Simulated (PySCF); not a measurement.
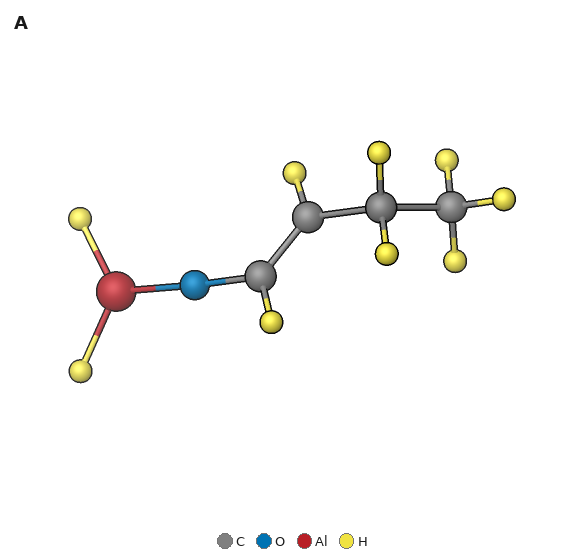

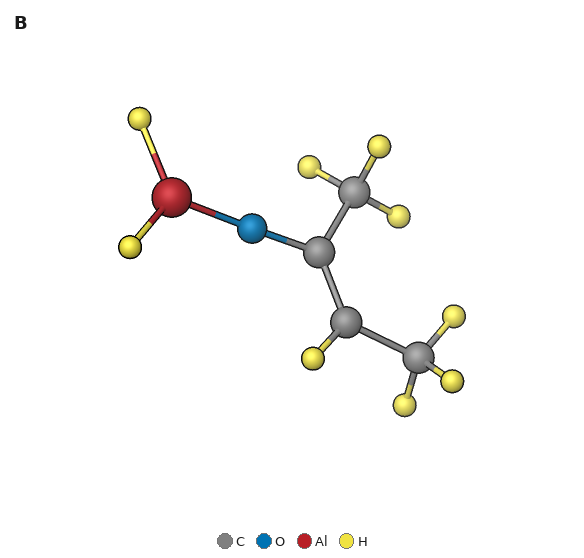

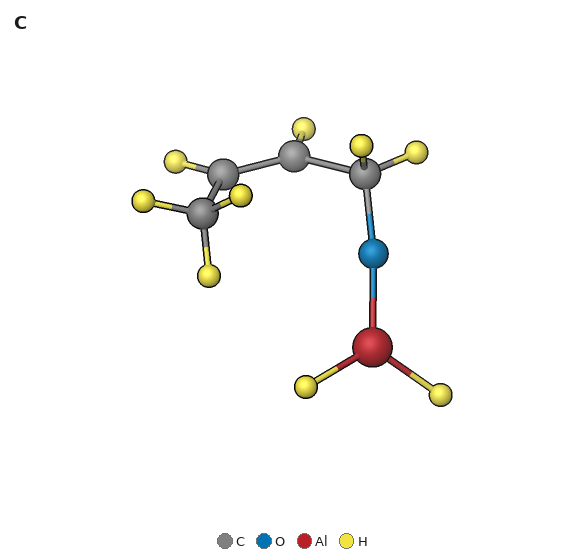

3 stationary structures of one formula. Geometries: GFN2-xTB. Electronic energies: B3LYP/def2-SVPD (PySCF 2.14.0), without zero-point energy. No frequency run is at hand to confirm each as a minimum. Each is one conformer, not always the lowest.

Question: How are they related?

Answer: They are constitutional isomers of C4H9AlO: A `CC/C=C/[O][AlH2]`, B `C/C=C(\C)[O][AlH2]`, C `C/C=C\C[O][AlH2]`.

Question: Rank them by energy, lowest first.

Answer: B is lowest; A lies 3.3 kcal/mol above it, C lies 11.0 kcal/mol above it.

The geometry is semi-empirical. Around Al such bond lengths and angles can be off by a tenth of an ångström or more and by several degrees, and values that hang on the shape move with them.

Time and hardware: 3 timed runs behind this (TDDFT B3LYP/def2-SVPD; inputs of 15 atoms) needed 27 to 29 s of wall time each, on one thread of Arm Neoverse V2. The hosts were shared with other jobs.
